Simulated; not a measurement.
**RPA@PBE/aug-cc-pVDZ run of F2H2Si (SMILES F[SiH2]F)**

Aim: the vertical electron affinity of F2H2Si at RPA@PBE/aug-cc-pVDZ, from 2 runs. 

The calculation is run with an electronic-structure code.

### 1 The structure to begin with

F2H2Si has 5 atoms, charge 0, and is taken as a singlet. As SMILES, `F[SiH2]F`. Geometry: relaxed at PBE0-D4/def2-TZVP.

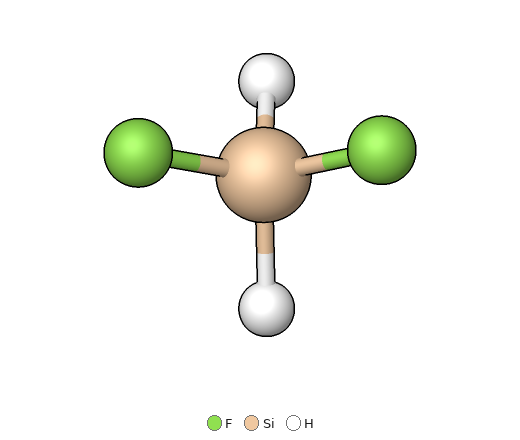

Viewed from a chosen angle; fluorine green, silicon light orange, hydrogen white.

### 2 A single-point energy at RPA@PBE/aug-cc-pVDZ

File molecule.yaml:

```yaml
crystal:
  periodic: [false, false, false]
  atoms:
    - symbol: F
      position_ang: [-1.079010, 0.538200, 0.980720]
    - symbol: Si
      position_ang: [-0.005220, -0.000540, -0.054090]
    - symbol: F
      position_ang: [1.247630, -0.520590, 0.766910]
    - symbol: H
      position_ang: [-0.590470, -1.138740, -0.786300]
    - symbol: H
      position_ang: [0.427070, 1.121680, -0.907250]
basis:
  gaussian:
    orbitals: aug-cc-pVDZ
hamiltonian:
  xc: {name: PBE}
correlation:
  method: rpa
  frozen_orbitals: {F: 1, H: 0, Si: 5}
accuracy: high
```

Launch:

```
$ dft run molecule.yaml --threads 1 --pin off --max-ram 3480MiB --events-out events.jsonl --progress --plain --runs-dir runs
```

The log of the run:

```text
Warning: RAYON_NUM_THREADS=1 ignored (pool sized by the plan → 1); use --threads N
Functional definition: PBE
  name "PBE"
  parameter kappa = 0.804
  parameter beta = 0.06672455060314922
  exchange = pbe_x(kappa = kappa, mu = beta*pi^2/3)
  correlation = pbe_c(beta = beta)
1837 factors; integrals over basis functions are off by at most 3.7e-9 eV
mean field evaluation 1: about -13334.8602 eV, gradient 4.5e1 eV
mean field evaluation 2: about -13334.8552 eV, gradient 4.5e1 eV
mean field evaluation 4: about -13337.8751 eV, gradient 5.4e0 eV
mean field evaluation 8: about -13337.9579 eV, gradient 4.0e-2 eV
mean field evaluation 16: about -13337.9579 eV, gradient 3.9e-7 eV
mean field -13337.95788700 eV, -490.1609115545 hartree, gradient 5.7e-8 eV, S^2 0.000000; 0 other end points of the search recorded, 0 dependent functions left out
7 core orbitals not correlated: weight in the atoms' cores, before any rotation towards them, 1.000 or more for the frozen orbitals, at most 0.000 for the correlated occupied ones
reference -13308.60587175 eV, -489.0822448896 hartree; 10, 10 occupied and 74, 74 virtual orbitals, 1837 factors
Total energy: -13330.06972171 eV, -489.8710268270 hartree
```

Run time: 4.8 s. Hardware: 1 thread of Intel Xeon 6975P-C (Granite Rapids), shared host; peak memory 0.3 GiB.

### 3 The doublet anion, same level

File molecule.yaml:

```yaml
crystal:
  periodic: [false, false, false]
  atoms:
    - {symbol: F, position_ang: [-1.079010, 0.538200, 0.980720]}
    - {symbol: Si, position_ang: [-0.005220, -0.000540, -0.054090]}
    - {symbol: F, position_ang: [1.247630, -0.520590, 0.766910]}
    - {symbol: H, position_ang: [-0.590470, -1.138740, -0.786300]}
    - {symbol: H, position_ang: [0.427070, 1.121680, -0.907250]}
basis:
  gaussian:
    orbitals: aug-cc-pVDZ
total_charge: -1
magnetization:
  spin_polarized: true
  initial_magnetization: 1
hamiltonian:
  xc: {name: PBE}
correlation:
  method: rpa
  frozen_orbitals: {F: 1, H: 0, Si: 5}
accuracy: high
```

Launch:

```
$ dft run molecule.yaml --threads 1 --pin off --max-ram 3480MiB --events-out events.jsonl --progress --plain --runs-dir runs
```

The log of the run, shortened:

```text
Warning: RAYON_NUM_THREADS=1 ignored (pool sized by the plan → 1); use --threads N
Functional definition: PBE
  name "PBE"
[...]
1837 factors; integrals over basis functions are off by at most 3.7e-9 eV
[...]
mean field -13337.28990131 eV, -490.1363635335 hartree, gradient 9.7e-8 eV, S^2 0.750076; 12 other end points of the search recorded, 0 dependent functions left out
7 core orbitals not correlated: weight in the atoms' cores, before any rotation towards them, 1.000 or more for the frozen orbitals, at most 0.000 for the correlated occupied ones
reference -13307.35594656 eV, -489.0363109861 hartree; 11, 10 occupied and 73, 74 virtual orbitals, 1837 factors
Total energy: -13329.40773417 eV, -489.8466992339 hartree
```

Run time: 58 s. Hardware: 1 thread of Intel Xeon 6975P-C (Granite Rapids), shared host; peak memory 0.4 GiB.

### 4 Outcome

At RPA@PBE/aug-cc-pVDZ, 7 core orbitals frozen:

| quantity | value |
| --- | --- |
| singlet F2H2Si: total energy | -489.87103 Eh |
| singlet F2H2Si: RPA correlation energy (valence) | -788.8 mEh |
| doublet anion: total energy | -489.84670 Eh |
| doublet anion: RPA correlation energy (valence) | -810.4 mEh |
| doublet anion: ⟨S²⟩ | 0.750 |
| vertical electron affinity (to the doublet anion) | -0.662 eV |

What this shows: The anion lies 0.66 eV (63.9 kJ/mol) above the neutral: the electron isn't bound at this level, and such a value depends on the basis.
